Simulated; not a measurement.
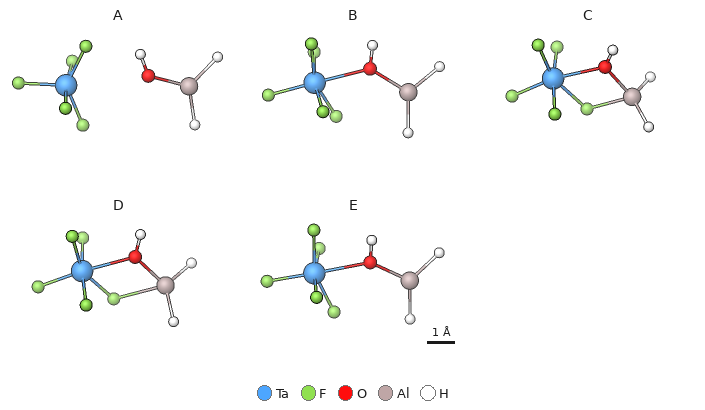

5 geometries from one relaxation of TaAlH3OF5, in shuffled order. A ball-and-stick model, seen at a tilt.

The run was meant to prepare an end point of a later path (reaction) calculation, from a guessed geometry; whether the relaxed structure still is that end point isn't judged here.

Theory: RHF/def2-SVP. Set-up: no spin polarisation; force threshold 0.03 eV/Å; at most 50 steps.

Question: Order the frames from highest to lowest energy.

Answer: A, E, B, D, C. They are steps 0, 5, 18, 23, 33, at +41.3 kcal/mol, +17.7 kcal/mol, +17.1 kcal/mol, +7.58 kcal/mol relative to the last. An H atom moves most after the best rigid fit: 2.13 Å. By element the largest moves are H 2.13 Å, F 1.47 Å, Al 1.14 Å, Ta 0.71 Å, O 0.67 Å. Among the contacts that change: Al–F 4.386 → 1.864 Å, Al–Ta 4.736 → 3.174 Å, O–Ta 3.199 → 2.102 Å, H–Ta 3.172 → 2.772 Å. New bonds form, among them: Al–F (4.39 → 1.86 Å), O–Ta (3.20 → 2.10 Å). Bond angles that change, for instance: F–Ta–F 136.0° → 158.7°, F–Ta–F 111.2° → 97.8°, F–Ta–F 112.8° → 103.5°. After 32 accepted moves (33 points after the start) the energy has fallen by 41.3 kcal/mol. The largest force component goes from 1.1 to 0.0095 eV/Å. The line search rejected the trial step at point 28 of the run, counted from 0.

Limits of the set-up: Hartree-Fock leaves out electron correlation.

Time and hardware: the run behind this (11 atoms in its input) took 1.9 min (wall time) on 4 threads of Intel Xeon Platinum 8259CL (Skylake/Cascade Lake), with a peak memory of 0.47 GiB. Command: `dft run input.yaml --threads 4 --pin off --max-ram 5120MiB --backend cpu --events-out ev --progress --plain --runs-dir out`. The host was shared with other jobs. The program was a development build.
